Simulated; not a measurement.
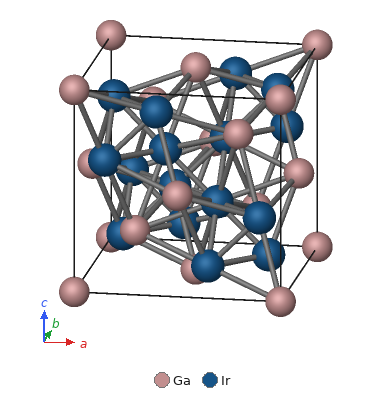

A ball-and-stick rendering, viewed slightly off an axis. The parallelepiped is the conventional unit cell. Cell: a = 7.36 Å, b = 7.36 Å, c = 7.36 Å, α = 90.00°, β = 90.00°, γ = 90.00°.

The model was built from a structure type filled with these elements by a generator (whether the compound takes this form wasn't checked). Earlier steps of the study may have refined or changed the cell and positions. A calculation with the program used it as input.

Question: Summary of the structure:

Answer: Its composition is GaIr2. Space group: Fd-3m (No. 227). Lattice: face-centred cubic. Its structure type: cubic Laves phase (C15, MgCu₂ type). One cell contains 8 Ga, 16 Ir, 24 atoms in all. Ga is coordinated by twelve Ir at about 3.1 Å. Each Ir has six Ga and six Ir (about 3.1 Å to Ga, 2.6 Å to Ir). The bonds build a three-dimensional framework.

Setup: unnamed code, DFT PBE, scalar-relativistic, plane waves, PAW; plane-wave cutoff 420 eV, k-points about 0.15 Å⁻¹ apart, Gaussian smearing of 0.1 eV, no spin polarisation.

Question: Is the electronic structure metallic or gapped?

Answer: A metal: bands cross the Fermi level.

Question: Predict the Bader charges.

Answer: Ga +0.71 e; Ir -0.36 e.

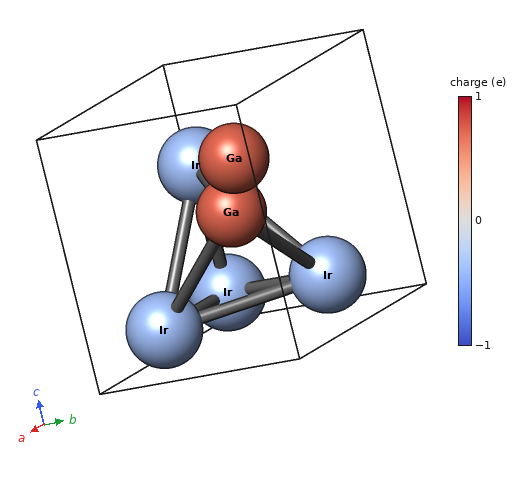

The atoms coloured by those charges. The run's cell of 6 atoms is drawn, so axes and origin can differ from the first picture.

Question: Is the structure in equilibrium?

Answer: Yes. All forces vanish to within 0.01 eV/Å. The pressure is 0.0 GPa, close to zero.

Time and hardware: the PBE single point behind this (6 atoms in its input) took 72 s of wall time on one thread of Arm Neoverse V2, with a peak memory of 0.58 GiB. Launch command: `dft run input.yaml --threads 1 --pin off --max-ram 2560MiB --backend cpu --events-out ev --progress --plain --runs-dir out`. The host was shared, and the program was a development build.
